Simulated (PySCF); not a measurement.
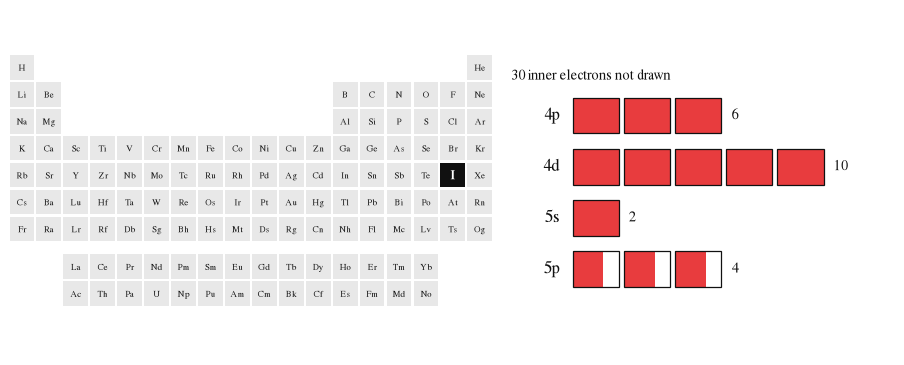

**Figure 1.** Left, the place of iodine in the periodic table; right, the outer shells of the nominal configuration: a box for each of the 2l + 1 orbitals, shaded by the share of the shell that is filled, with the electron count at the right.

## Atomic calculation, with input and output: I⁺

- system: I⁺, configuration 1s2 2s2 2p6 3s2 3p6 3d10 4s2 4p6 4d10 5s2 5p4, multiplicity 3.
- method: unrestricted MN15, x2c-SVPall, spin-free X2C-1e, Gaussian nucleus (PySCF)

**Input file**
```python
from pyscf import gto, scf, dft, mp, cc
import basis_set_exchange as bse
mol = gto.M(atom="I 0 0 0", charge=1, spin=2, symmetry="D2h",
            basis=gto.basis.parse(bse.get_basis("x2c-SVPall", elements=["I"], fmt="nwchem", header=False)),
            nucmod="G")
mf = dft.UKS(mol, xc="MN15").sfx2c1e()
mf.irrep_nelec = {'Ag': (9, 9), 'B1g': (2, 2), 'B2g': (2, 2), 'B3g': (2, 2), 'B1u': (4, 3), 'B2u': (4, 4), 'B3u': (4, 3)}
mf.kernel()
```

The script is an equivalent of what the driver set up; the driver computed the properties (radii, ⟨L²⟩, response) afterwards. It also set what the script leaves out: max_cycle = 2, guess = 1e. It held the occupations shell by shell, which the script's counts by irreducible representation don't always enforce.

Hardware: 1 thread of Arm Neoverse V1, 23 GiB of memory available, shared host.

The run was one of a batch that the task file lists, launched with:
```bash
OMP_NUM_THREADS=1 python <driver script> TASK.json OUT
```

**Log (extracts)**
```
damping factor = 0
level_shift factor = 0
DIIS = <class 'pyscf.scf.diis.CDIIS'>
diis_start_cycle = 1
diis_space = 10
diis_damp = 0
SCF conv_tol = 1e-09
SCF conv_tol_grad = None
number electrons alpha = 27  beta = 25
irrep_nelec {'Ag': (9, 9), 'B1g': (2, 2), 'B2g': (2, 2), 'B3g': (2, 2), 'B1u': (4, 3), 'B2u': (4, 4), 'B3u': (4, 3)}
XC functionals = MN15
    H. S. Yu, X. He, S. L. Li, and D. G. Truhlar.,  Chem. Sci. 7, 5032-5051 (2016)
    H. S. Yu, X. He, S. L. Li, and D. G. Truhlar.,  Chem. Sci. 7, 5032-5051 (2016)
alpha HOMO (B2u) = -0.318277367825789  LUMO (Ag) = 0.0885714300861635
  HOMO = -0.301743845901  LUMO = -0.236197280925  gap/eV = 1.78361
cycle= 1 E= -7118.86153114548  delta_E= -3.39  |g|= 0.953  |ddm|= 9.38
alpha HOMO (B2u) = -0.737541535607277  LUMO (Ag) = -0.108156847481852
  HOMO = -0.703239751755  LUMO = -0.57725024586  gap/eV = 3.42835
cycle= 2 E= -7119.07448759673  delta_E= -0.213  |g|= 0.296  |ddm|= 1.87
SCF not converged.
SCF energy = -7119.07448759673 after 2 cycles  <S^2> = 2.0013676  2S+1 = 3.0009116
```

**What the run reported**

```
      quantity               value
       outcome       not converged
  total energy  −7119.0745 hartree
          ⟨S²⟩               2.001
          ⟨L²⟩                2.01
SCF iterations                   2
```

**What went wrong**

One thing in this input was made wrong on purpose: too few SCF iterations. The run did not meet its convergence test in 2 iterations, so its last values are not results.

Run time: the PySCF run behind this lasted 0.43 s of wall time on one thread of Arm Neoverse V1. The machine was shared with other jobs, which can slow a run. Work shared with other runs, such as the integrals, isn't counted.
